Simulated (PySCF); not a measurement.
```xyz
21
charge 0, multiplicity 1
B    -2.9635   -0.7740   -0.6192
N    -1.4688   -0.3333    0.0062
C    -0.8084    0.7753   -0.6581
C     0.6896    1.1055   -0.1673
C     1.2136    0.0748    0.7792
C     2.0772   -1.0347    0.3739
C     2.6928    0.0399    1.1952
H    -3.3676   -1.4163    0.3245
H    -2.7093   -1.5413   -1.5788
H    -3.5331    0.2918   -0.7557
H    -1.4668    0.0154    0.9383
H    -0.8640   -1.1405    0.0778
H    -1.3841    1.7627   -0.6370
H    -0.8448    0.5157   -1.7630
H     1.3263    1.3211   -1.0470
H     0.6701    2.0367    0.4903
H     0.5086   -0.1660    1.5891
H     2.3627   -0.9851   -0.6284
H     2.0609   -2.0439    0.8550
H     2.9196   -0.1733    2.2523
H     3.4247    0.6931    0.7853
```

Geometry: a frame of a GFN2-xTB molecular-dynamics simulation, not a minimum.

Work out the structure from the coordinates.

Formula C5H14BN. Its SMILES string is `[BH3-][NH2+]CCC1CC1`. Independent rings (smallest set): 1 of 3 members. Among its groups: B–H bond. Coordination, clear cases only: 1 B tetrahedral; 1 N tetrahedral; 2 C tetrahedral.

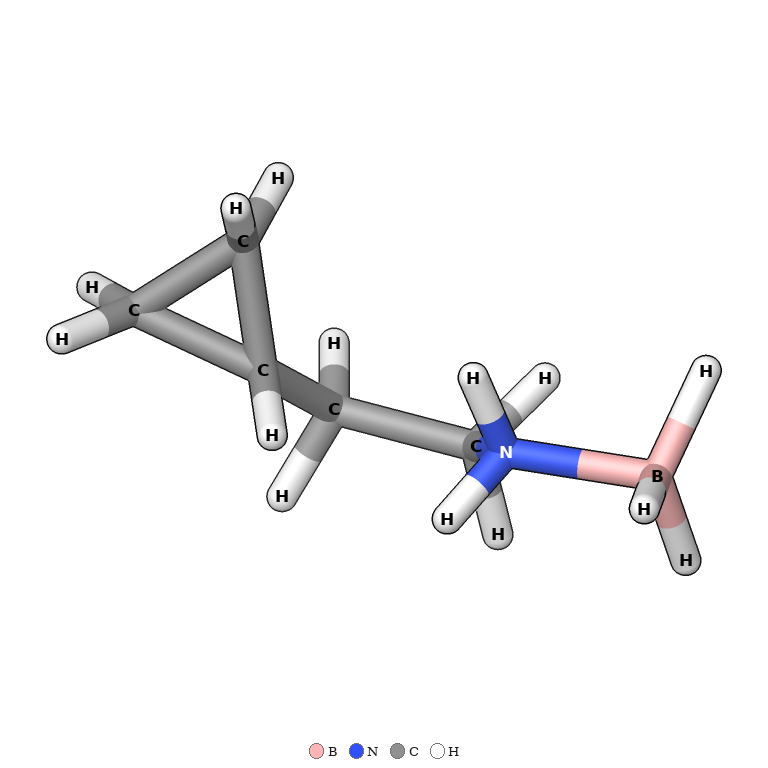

The PBE0/pcSseg-1 NMR shielding run behind this (21 atoms in its input) took 69 s of wall time on one thread (processor not recorded).
